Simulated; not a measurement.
# Be2N (built on the sites of a database entry of Ba2N): phonon inputs changed

Which inputs matter for the phonons of Be2N (built on the sites of a database entry of Ba2N), and which break the run?

Method: DFT PBEsol, scalar-relativistic, plane waves, PseudoDojo norm-conserving pseudopotentials.

The structure was built from a prototype and need not be the compound's stable phase.

## (1) Starting point

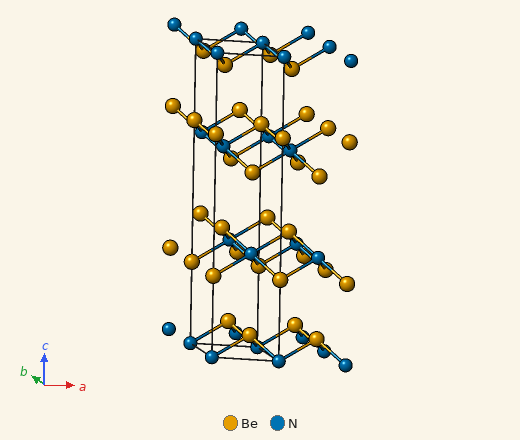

The cell as given, slightly off an axis (beryllium orange, nitrogen blue). 2×2×1 cells are drawn. This picture shows the conventional cell, with its axes. Bonds to atoms that aren't drawn are left out. Some periodic images of atoms are drawn too.

## (2) Modes at Γ

The cell comes from relaxations at this level that are not shown. The zone centre is the only wavevector solved here; it holds the modes that light can see, as far as symmetry allows. No field response is asked, since the mesh shows no gap.

The input, input.yaml:

```yaml
crystal:
  lattice:
    - [1.3242419817, 0.7645514645, 4.0242101329]
    - [-1.3242419817, 0.7645514645, 4.0242101329]
    - [0.0, -1.5291029293, 4.0242101328]
  atoms:
    - { symbol: Be, position: [0.2672276765, 0.2672276765, 0.2672276765] }
    - { symbol: Be, position: [0.7327723235, 0.7327723235, 0.7327723235] }
    - { symbol: "N", position: [0.0, 0.0, 0.0] }
kpoints:
  mp_grid: { grid: [18, 18, 18] }
hamiltonian:
  xc: pbesol
  pseudopotentials: { kind: nc, accuracy: standard }
scf:
  occupations: { method: methfessel_paxton, width: 0.15 }
output:
  eigenvalues: true
phonons:
  method: dfpt
```

The run is started by

```bash
$ dft run input.yaml --threads 4 --pin off --max-ram 7168MiB --backend cpu --events-out ev --progress --plain --runs-dir out
```

Numbers of over 12 decimals in the logs are rounded to 6 here.

The program printed:

```text
Engine: dft, aarch64-unknown-linux-gnu
Pseudopotentials: kind: nc
Pseudopotential: Be, nc, valence charge 4, recommended cutoff 1197.300995 eV (normal), Be.nc.paw (PseudoDojo's, or run here from an input of PseudoDojo's; its table is named by hamiltonian.pseudopotentials.accuracy)
Pseudopotential: N, nc, valence charge 5, recommended cutoff 1142.878222 eV (normal), N.nc.paw (PseudoDojo's, or run here from an input of PseudoDojo's; its table is named by hamiltonian.pseudopotentials.accuracy)
Functional definition: PBEsol
  exchange = pbesol_x
  correlation = pbesol_c
Crystal: 3 atoms, lattice volume = 24.446 Å³
Basis set: ecut = 1197.300995 eV, 2321 PW (Γ), exchange–correlation on 100×100×100 points (8 copies of the dense FFT grid, shifted against one another)
Bands: 11, of which v1, the nominal top of the filled ones, is band 7 counted from 1 (6 counted from 0)
Symmetry: 12 space group operations
k-points: 1550 of 5832 (irreducible under 2 space group operations, time reversal used)
Non-local potential: Be, projectors of the file, l = 0: 2, l = 1: 2
Non-local potential: N, projectors of the file, l = 0: 2, l = 1: 2
Initial density: superposition of atomic densities (chi_scale 0.1, normalization cell, long waves kept (reshape's long-wave potential 0.10 eV rms))
Initial wavefunctions: pseudopotential atomic-orbital guess
Functional: x = pbesol(κ = 0.804, μ = 0.123457), c = pbesol(β = 0.046)
SCF iter   1: F=—  HF=-1039.075431 eV  |F-HF|=—  |Δ(HF+E_count)|=         —  Δρ=8.92e-2  dr2=2.59e0  ethr=3.10e-3  ⟨swp⟩=6.1  Hψ=128724  notcnv=0
preconditioner: auto → none  [metal: Δε(μ)=0.005 eV  Ē_g=15.746 eV  σ=0.150 eV  W_gap=0.03  n_scr=2 (ndim 8)  ℏωp=22.5 eV  f_vac=0.000  D(μ)=0.68/eV (n_scr^D=2)  sad-step TF]
SCF iter   2: F=—  HF=-1038.482926 eV  |F-HF|=—  |Δ(HF+E_count)|=   5.93e-1  S|Δr|=    0.00e0  Δρ=3.64e-2  dr2=5.36e-1  ethr=3.10e-3  ⟨swp⟩=2.6  Hψ=41845  notcnv=0  defer=333
SCF iter   3: F=—  HF=-1038.284880 eV  |F-HF|=—  |Δ(HF+E_count)|=   1.98e-1  S|Δr|=    0.00e0  Δρ=1.03e-2  dr2=9.47e-3  ethr=3.10e-3  ⟨swp⟩=2.7  Hψ=32380  notcnv=0  defer=333
SCF iter   4: F=—  HF=-1038.284555 eV  |F-HF|=—  |Δ(HF+E_count)|=   3.25e-4  S|Δr|=    0.00e0  Δρ=2.44e-3  dr2=8.19e-4  ethr=7.28e-5  ⟨swp⟩=1.5  Hψ=30820  notcnv=0  defer=265
SCF iter   5: F=—  HF=-1038.284537 eV  |F-HF|=—  |Δ(HF+E_count)|=   1.77e-5  S|Δr|=    0.00e0  Δρ=1.47e-4  dr2=4.21e-6  ethr=6.30e-6  ⟨swp⟩=2.6  Hψ=23524  notcnv=0  defer=265
SCF iter   6: F=—  HF=-1038.284537 eV  |F-HF|=—  |Δ(HF+E_count)|=   4.15e-8  S|Δr|=    0.00e0  Δρ=1.92e-5  dr2=3.00e-8  ethr=3.24e-8  ⟨swp⟩=2.3  Hψ=22914  notcnv=0  defer=265
SCF iter   7: F=—  HF=-1038.284596 eV  |F-HF|=—  |Δ(HF+E_count)|=   5.90e-5  S|Δr|=    0.00e0  Δρ=1.25e-6  dr2=1.42e-10  ethr=2.31e-10  ⟨swp⟩=2.5  Hψ=24252  notcnv=0  defer=265
SCF iter   8: F=-1038.284596 eV  HF=-1038.284596 eV  |F-HF|=4.55e-13  |Δ(HF+E_count)|=  9.23e-11  S|Δr|=    0.00e0  Δρ=1.41e-7  dr2=6.59e-13  ethr=1.00e-12  ⟨swp⟩=7.1  Hψ=79273  notcnv=0
SCF 1 converged in 8 iterations: F = -1038.284596 eV  dr2 = 6.59e-13
DFPT response loops at Γ: preconditioner auto → Kerker (q_TF=auto, 2.456 Å⁻¹) (partly filled bands, converged f_vac=0.000); β = 1.00, the filter's whole step (`scf.mixing.beta` (0.50) is not read by the response loops under this deck's `scf.mixing.preconditioner`; to damp them name `kerker` or `kerker_dos`, under which they read `scf.mixing.beta`, and type it under 1.00, their step now; both keys bind the ground state too); Broyden in place of MSR1
SCF converged after 8 iterations
Stability not checked: this state was not tested for a lower state beside it, because cold or Methfessel-Paxton smearing, or corrected tetrahedra, fill the levels in a way that the test cannot read (fill_not_monotonic; see scf.lower_state_search)
Free energy (F): -1038.284596 eV
Harris-Foulkes:  -1038.284596 eV  (|F-HF|=4.55e-13)
Internal energy: -1038.284378 eV  (E = F + TS)
E sigma→0 (E₀):  -1038.284542 eV
Entropy (-TS):   -0.000218 eV (-0.073 meV/atom)
Fermi energy:    8.771251 eV
--- Per-component energies (eV) ---
  E_band       = -359.919764
  E_kinetic    = 669.037285
  E_local      = -670.911097  (includes V_loc(G=0)·N_el)
  E_nonlocal   = -582.181513
  E_hartree    = 243.442930
  E_xc         = -213.706065
  E_vxc        = -262.750293  (∫ρ·V_xc dr)
  E_ewald      = -483.965918
  E_smearing   = -0.000218  (= −TS)
  E_closure    = 0.000000  (closes the sum)
  Σ components = -1038.284596   (vs F -1038.284596, Δ=0.00e0)
--- Band table (eV; the first three rows and the last of 1550) ---
  k-point 0: bands = [... 3 lower, 2.0369, 3.6807, 6.4401, 6.4401, 16.5052, 16.5766, 16.9881, 16.9881]
  k-point 1: bands = [... 3 lower, 2.0422, 3.7940, 6.1576, 6.3428, 16.4280, 16.6650, 17.0401, 17.1297]
  k-point 2: bands = [... 3 lower, 2.0673, 4.1196, 5.4021, 6.0771, 16.0691, 16.8678, 17.2280, 17.4910]
  k-point 1549: bands = [... 3 lower, -0.4778, 6.4097, 6.4097, 8.9446, 13.2978, 16.6460, 17.1825, 17.1825]
--- Phonons (Γ-DFPT): 4 representative perturbations + reference, on 1550 of 5832 k-points (Σ response iterations 15) ---
  k mesh reduced under 2 symmetry operations, with k and −k counted as one. Each operation leaves every solved perturbation unchanged. A smaller set is not used because it would not reduce the number of displacements times k-points to solve
  ASR residual: 2.913e-5 → 0.000e0 eV/Å²; symmetrization residual: 5.353e-6 eV/Å²
  ASR residual per site (eV/Å²): 9.53e-6 9.53e-6 2.91e-5
  Γ frequencies (cm⁻¹): 0.00 0.00 0.00 527.56 527.56 567.47 719.85 719.85 779.96
  non-analytic LO–TO correction: not included (Born effective charges unavailable; polar crystals: no LO–TO splitting at Γ)
```

The job ended after 3.7 min (4 threads of Arm Neoverse V2, shared host; peak memory 4 GiB; 14 min of CPU time).

Reading the cycles: dr2 is the Hartree energy of the density residual (eV), the measure of convergence; HF is the Harris–Foulkes estimate of the energy, which meets the free energy F at convergence.

Numbers from this step:

- volume per atom: 8.149 Å³
- gap on the k-mesh: 0 eV
- sum-rule residual before enforcement: 2.91e-5 eV/Å²
- point group: -3m
- highest optical mode at the zone centre (no LO-TO term): 780.0 cm⁻¹
- lowest optical zone-centre mode: 527.6 cm⁻¹

Patterns of degenerate modes are one choice out of their space. The modes at Γ (shares of kinetic energy by element, %):

```
mode  frequency (cm⁻¹)  symmetry  Be %  N %
   1               0.0  acoustic    56   44
   2               0.0  acoustic    56   44
   3               0.0  acoustic    56   44
   4             527.6        Eg   100    0
   5             527.6        Eg   100    0
   6             567.5       A2u    44   56
   7             719.9        Eu    44   56
   8             719.9        Eu    44   56
   9             780.0       A1g   100    0
```

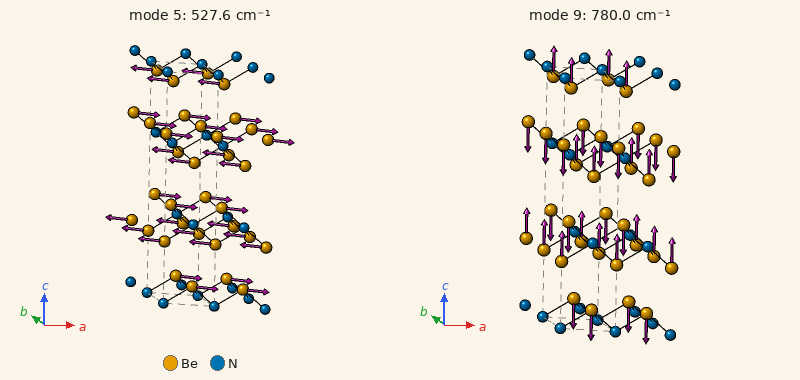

Displacement patterns of modes 5 and 9 at Γ; arrows are exaggerated. Bonds to atoms that aren't drawn are left out. 2×2×1 conventional cells are drawn. Some periodic images of atoms are drawn too.

Before it was imposed, the acoustic sum rule was missed by 2.9e-5 eV/Å². Small misses are needed for a sound result but don't prove that mesh and cutoff are converged. The lowest optical mode is real, 528 cm⁻¹.

## (3) Test: a smaller cell

The change under test: a smaller cell. A smaller cell should stiffen most modes. Against the base run the input also has a 2×2×2 q mesh and a cap on SCF iterations.

The input, input.yaml:

```yaml
crystal:
  lattice:
    - [1.2580298826, 0.7263238913, 3.8229996262]
    - [-1.2580298826, 0.7263238913, 3.8229996262]
    - [0.0, -1.4526477828, 3.8229996262]
  atoms:
    - { symbol: Be, position: [0.2672276765, 0.2672276765, 0.2672276765] }
    - { symbol: Be, position: [0.7327723235, 0.7327723235, 0.7327723235] }
    - { symbol: "N", position: [0.0, 0.0, 0.0] }
kpoints:
  mp_grid: { grid: [18, 18, 18] }
hamiltonian:
  xc: pbesol
  pseudopotentials: { kind: nc, accuracy: standard }
scf:
  occupations: { method: methfessel_paxton, width: 0.15 }
  max_iter: 70
output:
  eigenvalues: true
phonons:
  method: dfpt
  qmesh: [2, 2, 2]
  temperatures: { t_max: 1000, t_step: 50 }
  qpath:
    path:
      - [[0.0, 0.0, 0.0], [0.5, 0.5, 0.5], [0.80926972, 0.19073028, 0.5]]
      - [[0.5, -0.19073028, 0.19073028], [0.5, 0.0, 0.0], [0.0, 0.0, 0.0], [0.34536514, -0.34536514, 0.0]]
      - [[0.65463486, 0.0, 0.34536514], [0.5, 0.0, 0.5], [0.0, 0.0, 0.0]]
    npoints: 10
```

The program printed:

```text
Engine: dft, aarch64-unknown-linux-gnu
Pseudopotentials: kind: nc
Pseudopotential: Be, nc, valence charge 4, recommended cutoff 1197.300995 eV (normal), Be.nc.paw (PseudoDojo's, or run here from an input of PseudoDojo's; its table is named by hamiltonian.pseudopotentials.accuracy)
Pseudopotential: N, nc, valence charge 5, recommended cutoff 1142.878222 eV (normal), N.nc.paw (PseudoDojo's, or run here from an input of PseudoDojo's; its table is named by hamiltonian.pseudopotentials.accuracy)
Functional definition: PBEsol
  exchange = pbesol_x
  correlation = pbesol_c
Crystal: 3 atoms, lattice volume = 20.959 Å³
Basis set: ecut = 1197.300995 eV, 1965 PW (Γ), exchange–correlation on 96×96×96 points (8 copies of the dense FFT grid, shifted against one another)
Bands: 11, of which v1, the nominal top of the filled ones, is band 7 counted from 1 (6 counted from 0)
Symmetry: 12 space group operations
k-points: 580 of 5832
Non-local potential: Be, projectors of the file, l = 0: 2, l = 1: 2
Non-local potential: N, projectors of the file, l = 0: 2, l = 1: 2
Initial density: superposition of atomic densities (chi_scale 0.1, normalization cell, long waves kept (reshape's long-wave potential 0.07 eV rms))
Initial wavefunctions: pseudopotential atomic-orbital guess
Functional: x = pbesol(κ = 0.804, μ = 0.123457), c = pbesol(β = 0.046)
SCF iter   1: F=—  HF=-1039.111119 eV  |F-HF|=—  |Δ(HF+E_count)|=         —  Δρ=1.15e-1  dr2=3.50e0  ethr=3.10e-3  ⟨swp⟩=6.0  Hψ=47678  notcnv=0
preconditioner: auto → none  [metal: Δε(μ)=0.002 eV  Ē_g=17.534 eV  σ=0.150 eV  W_gap=0.01  n_scr=2 (ndim 8)  ℏωp=24.3 eV  f_vac=0.000  D(μ)=0.60/eV (n_scr^D=2)  sad-step TF]
SCF iter   2: F=—  HF=-1038.258913 eV  |F-HF|=—  |Δ(HF+E_count)|=   8.52e-1  S|Δr|=    0.00e0  Δρ=4.61e-2  dr2=7.80e-1  ethr=3.10e-3  ⟨swp⟩=2.5  Hψ=15947  notcnv=0  defer=127
SCF iter   3: F=—  HF=-1037.958024 eV  |F-HF|=—  |Δ(HF+E_count)|=   3.01e-1  S|Δr|=    0.00e0  Δρ=1.20e-2  dr2=9.95e-3  ethr=3.10e-3  ⟨swp⟩=3.0  Hψ=13753  notcnv=0  defer=127
SCF iter   4: F=—  HF=-1037.957144 eV  |F-HF|=—  |Δ(HF+E_count)|=   8.79e-4  S|Δr|=    0.00e0  Δρ=2.91e-3  dr2=8.65e-4  ethr=7.66e-5  ⟨swp⟩=1.3  Hψ=11480  notcnv=0  defer=103
SCF iter   5: F=—  HF=-1037.957100 eV  |F-HF|=—  |Δ(HF+E_count)|=   4.42e-5  S|Δr|=    0.00e0  Δρ=1.73e-4  dr2=4.83e-6  ethr=6.66e-6  ⟨swp⟩=2.2  Hψ=8488  notcnv=0  defer=103
SCF iter   6: F=—  HF=-1037.957096 eV  |F-HF|=—  |Δ(HF+E_count)|=   4.66e-6  S|Δr|=    0.00e0  Δρ=2.26e-5  dr2=2.33e-8  ethr=3.72e-8  ⟨swp⟩=2.4  Hψ=8536  notcnv=0  defer=103
SCF iter   7: F=—  HF=-1037.957024 eV  |F-HF|=—  |Δ(HF+E_count)|=   7.11e-5  S|Δr|=    0.00e0  Δρ=1.39e-6  dr2=1.47e-10  ethr=1.79e-10  ⟨swp⟩=2.4  Hψ=9352  notcnv=0  defer=103
SCF iter   8: F=-1037.957024 eV  HF=-1037.957024 eV  |F-HF|=1.14e-12  |Δ(HF+E_count)|=  7.19e-11  S|Δr|=    0.00e0  Δρ=1.52e-7  dr2=2.29e-12  ethr=1.00e-12  ⟨swp⟩=7.2  Hψ=28681  notcnv=0
SCF 1 converged in 8 iterations: F = -1037.957024 eV  dr2 = 2.29e-12
phonons: the bands overlap, so this run is a metal and interpolates without the dipole-dipole term. If the crystal is really an insulator or semiconductor, its LO-TO splitting is missing
NSCF: frozen V_eff on 580 k-points
NSCF: frozen V_eff on 1550 k-points
DFPT response loops at q = (0, 0, 0) (fractional): preconditioner auto → Kerker (q_TF=auto, 2.520 Å⁻¹) (partly filled bands, converged f_vac=0.000); β = 1.00, the filter's whole step (`scf.mixing.beta` (0.50) is not read by the response loops under this deck's `scf.mixing.preconditioner`; to damp them name `kerker` or `kerker_dos`, under which they read `scf.mixing.beta`, and type it under 1.00, their step now; both keys bind the ground state too); Broyden in place of MSR1
NSCF: frozen V_eff on 3100 k-points
DFPT response loops at q = (0, 0, -0.5) (fractional): mixed as the last ones told, above
NSCF: frozen V_eff on 5840 k-points
DFPT response loops at q = (0, -0.5, -0.5) (fractional): mixed as the last ones told, above
phonons.qmesh, q = [0.0000, -0.5000, -0.5000]: its response loops start from zero, take more passes and end by a threshold: the memory limit or budget leaves too little room for the subspace of the ground state's own states beside the solves, or none could be made (phonons.method)
```

It took 7.2 min on 4 threads; peak memory 4.5 GiB.

The run was cut off at the time limit after its SCF cycle had converged; no result of it is taken.

The program's message: “Warning: RAYON_NUM_THREADS=4 ignor”

The fault put into the input: a cell 5 % too short on each side.

(Continued in part 2 of 2.)

[Logs are printed without paths, hosts, clocks, repeated set-up lines and the standing remarks that a program may print on its own settings, such as how far it seeks lower states.]

[Hosts, paths, dates, database ids (printed as entryN), source tags and the programs' standing remarks are cut or masked in the printed files.]
